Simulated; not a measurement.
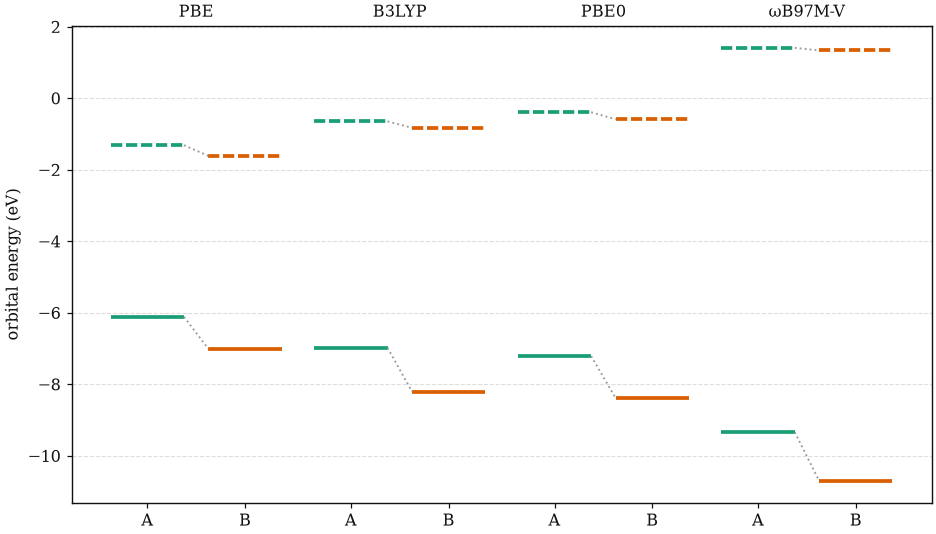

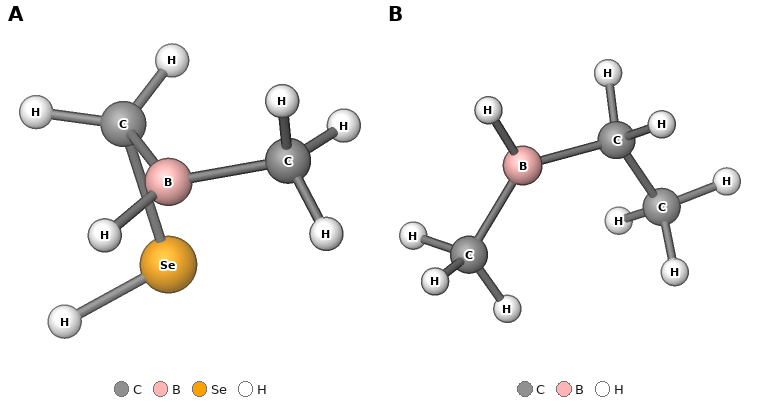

One change: A, C₂H₇BSe (SMILES CBC[SeH]), becomes B, C₃H₉B (SMILES CBCC). SeH on C is replaced by CH₃. HOMO (solid) and LUMO (dashed) computed in def2-TZVPP at PBE0-D4/def2-TZVP geometries, both minima by their frequencies, gas phase. Empty levels above zero depend strongly on the basis.

### What does the change do to HOMO and LUMO?

PBE: the HOMO falls by 0.90 eV, the LUMO falls by 0.30 eV, and the separation goes from 4.80 to 5.40 eV. B3LYP: the HOMO falls by 1.22 eV, the LUMO falls by 0.18 eV, and the separation goes from 6.34 to 7.38 eV. PBE0: the HOMO falls by 1.17 eV, the LUMO falls by 0.20 eV, and the separation goes from 6.82 to 7.80 eV. ωB97M-V: the HOMO falls by 1.37 eV, the LUMO falls by 0.07 eV, and the separation goes from 10.75 to 12.04 eV.

### Do the functionals agree on the effect?

They agree on the direction for both levels; the HOMO shift lies between −1.37 and −0.90 eV and the LUMO shift between −0.30 and −0.07 eV, while the separations themselves differ by up to 6.6 eV between functionals.

Note: one conformer of each flexible molecule.
